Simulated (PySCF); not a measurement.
## Electronic structure of C₃H₈O₂Si₂ (SMILES COC1=CO[SiH2][SiH2]1) in real space

```csv
atom,x (Å),y (Å),z (Å)
C,-2.5807,0.6491,0.2917
O,-1.4226,0.2923,1.0054
C,-0.2559,0.1579,0.3036
C,-0.0990,0.3323,-1.0111
O,1.1121,0.1741,-1.6159
Si,2.4505,-0.2443,-0.7449
Si,1.3077,-0.3203,1.2610
H,-3.3811,0.7037,1.0281
H,-2.4636,1.6228,-0.1959
H,-2.8290,-0.1024,-0.4653
H,-0.8697,0.6056,-1.7188
H,3.4071,0.8322,-1.0034
H,2.9198,-1.4829,-1.3663
H,1.1091,-1.6135,1.9234
H,1.5908,0.6890,2.2866
```

Geometry: GFN2-xTB.

Level of theory: PBE0/pcSseg-1, SCF density, gas phase, non-relativistic in PySCF.

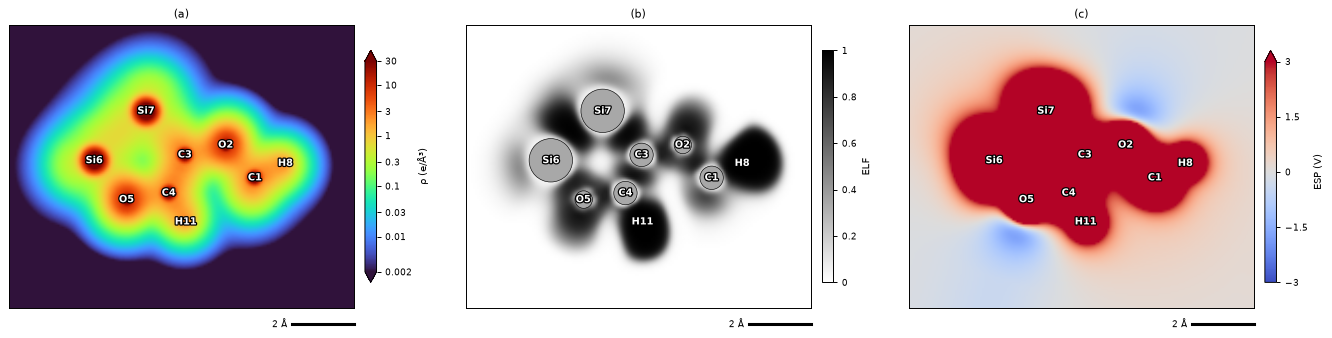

Figure 1. (a) electron density; (b) ELF; (c) molecular electrostatic potential on the plane of atoms O5, C4 and H11. Grey discs cover the atomic cores in the ELF map.

Question: Read the bonding off the picture.

Answer: The section cuts through C, O, Si and H sites.
C–C (1.34 Å): the density is about 2.3 e/Å³ at the midpoint; the ELF peaks at about 0.95 between the atoms: a short, multiple covalent bond.
C–O (1.36 Å): ρ at the midpoint is about 2.2 e/Å³, with its minimum of 1.9 e/Å³ about 0.5 Å from C; the ELF peaks at about 0.85 between the atoms; a polar covalent bond.
Si–O (1.65 Å): ρ at the midpoint is about 1.1 e/Å³; the ELF peaks at about 0.85 between the atoms (a polar covalent bond).
C–Si (1.89 Å): ρ is about 0.92 e/Å³ halfway; the ELF peaks at about 0.95 between the atoms (localised, covalent bonding).
Si–Si (2.31 Å): ρ at the midpoint is about 0.66 e/Å³; the ELF peaks at about 1 between the atoms, as expected for a shared electron pair.
The ELF also peaks beside O5 and O2, away from the bonds: lone-pair regions.
In this plane, outside the dense part of the molecule, the potential is most negative (−1.7 V) near O5.

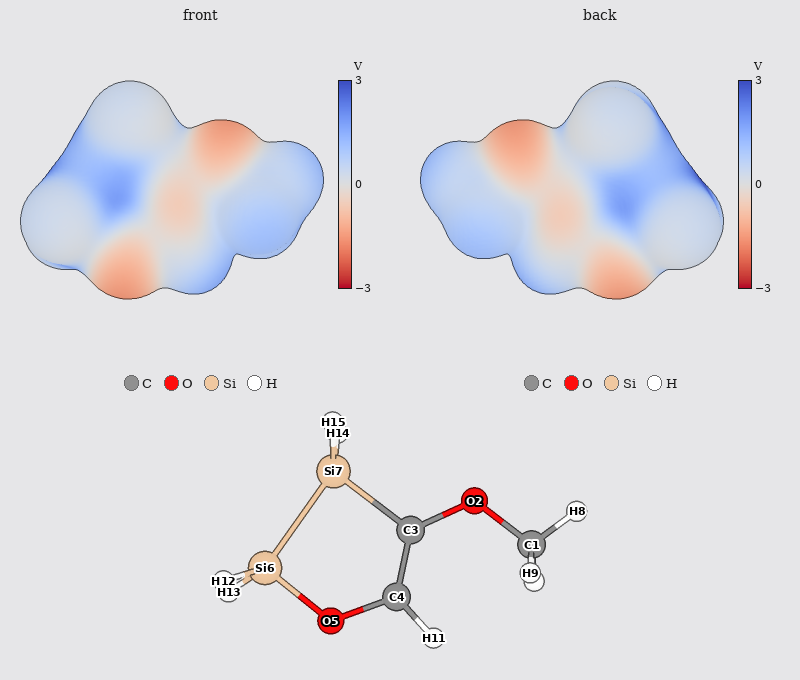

Figure 2. The molecular electrostatic potential painted on the density surface at 0.004 e/bohr³, seen from the front and from behind; red is negative and blue positive. The bare structure is drawn below in the same view.

Question: Where is the surface potential most negative and most positive?

Answer: The most negative region (about −1.4 V, or −32 kcal/mol for a unit charge) lies over O2 and O5, the most positive (about +2.5 V, or +58 kcal/mol for a unit charge) over Si6.

Question: How polar is the molecule by this calculation?

Answer: Its dipole moment is 0.38 D.

The PBE0/pcSseg-1 NMR shielding run behind this (15 atoms in its input) took 58 s of wall time on one thread of Arm Neoverse N1, with a peak memory of 0.78 GiB. The host was shared, so the time is rough.
